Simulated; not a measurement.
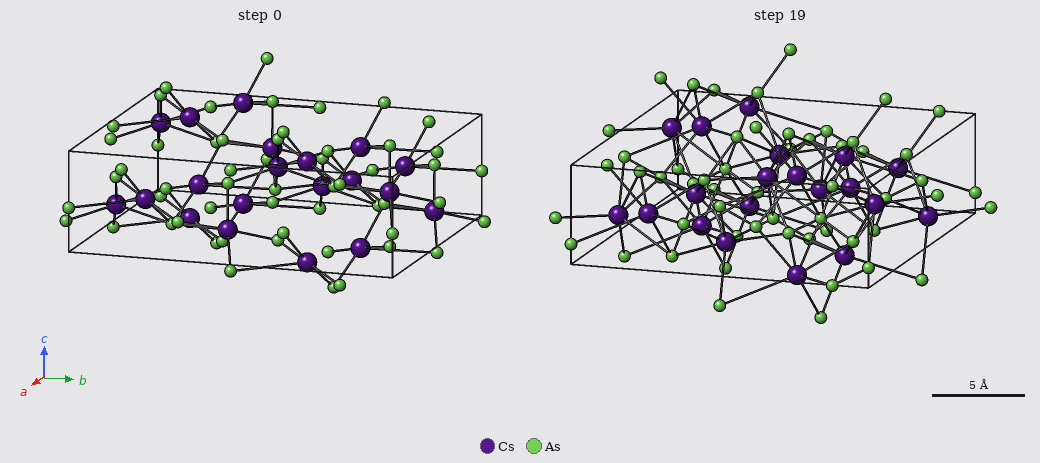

The structure of crystalline Cs$_{2}$As$_{3}$ (built on the Au2O3-43 type type) before (left) and after (right) a relaxation, at one scale.

A ball-and-stick model of the conventional cell (4 times the calculation's cell), seen slightly off an axis. Lengths and directions refer to the drawn axes.

Theory: DFT, PBEsol, plane waves, PAW.

Input file:
```yaml
crystal:
  lattice:
    - [0.0, 9.34255675, 2.83710627]
    - [7.64374126, 0.0, 2.83710627]
    - [7.64374126, 9.34255675, 0.0]
  atoms:
    - { symbol: Cs, position: [0.84295901, 0.66784679, 0.0657923] }
    - { symbol: Cs, position: [0.66784679, 0.84295901, 0.4234019] }
    - { symbol: Cs, position: [0.8265981, 0.1842077, 0.58215321] }
    - { symbol: Cs, position: [0.1842077, 0.8265981, 0.40704099] }
    - { symbol: As, position: [0.43786883, 0.43786883, 0.56213117] }
    - { symbol: As, position: [0.68786883, 0.68786883, 0.81213117] }
    - { symbol: As, position: [0.93613131, 0.30809456, 0.22814938] }
    - { symbol: As, position: [0.30809456, 0.93613131, 0.52762475] }
    - { symbol: As, position: [0.02185062, 0.72237525, 0.31386869] }
    - { symbol: As, position: [0.72237525, 0.02185062, 0.94190544] }
kpoints:
  mp_grid: { grid: [4, 4, 4] }
hamiltonian:
  xc: pbesol
scf:
  occupations: { method: fermi_dirac, width: 0.03 }
relax:
  f_tol: 0.01
  cell: {}
  max_steps: 120
```

Run as
```bash
dft run input.yaml --threads 4 --pin off --max-ram 4608MiB --backend cpu --events-out ev --progress --plain --runs-dir out
```

Describe what moved and what it gained.

The run was cut off at its time limit before the relaxation converged, so the last structure is only a point on the way. The energy falls by 13.903 eV per cell of the calculation in 16 accepted moves (19 points after the start). The largest force component goes from 1.3 to 0.019 eV/Å. The pressure goes from 2.27 to −0.03 GPa. The line search rejected the trial steps at points 11, 15 of the run. The SCF was repeated once at an unchanged geometry on a basis and grid sized afresh for the cell, which shifted the energy by 19.8 meV per cell of the calculation at most. The largest moves relative to the cell, 1.38 Å, are those of As7, As8, As9 and As10. As9 goes roughly along [−1 −1 3]. Largest moves by element: As 1.38 Å, Cs 0.33 Å. The drawn cell changes as follows: a 15.287 → 18.308 Å (+19.8 %), b 18.685 → 17.163 Å (−8.1 %), c 5.674 → 5.590 Å (−1.5 %); the volume changes by +8.4 %. Near-neighbour distances that change, for instance: As5–As10 4.497 → 2.274 Å, Cs1–As5 2.849 → 3.943 Å, Cs1–As9 4.658 → 3.678 Å, Cs1–As8 3.008 → 3.847 Å. New bonds form: As5–As10 (4.50 → 2.27 Å), As5–As9 (4.50 → 2.27 Å), As6–As7 (4.50 → 2.27 Å), As6–As8 (4.50 → 2.27 Å). Among the angles between lasting bonds that change: Cs1–As7–Cs3 112.4° → 77.0°, As7–Cs3–As10 174.5° → 143.7°, Cs1–As7–Cs2 110.3° → 83.2°. The space group stays Fdd2 (No. 43). The run took 5.7 min on 4 threads of Intel(R) Xeon(R) Processor @ 2.70GHz, with other jobs on the host, peak memory 1.3 GiB.
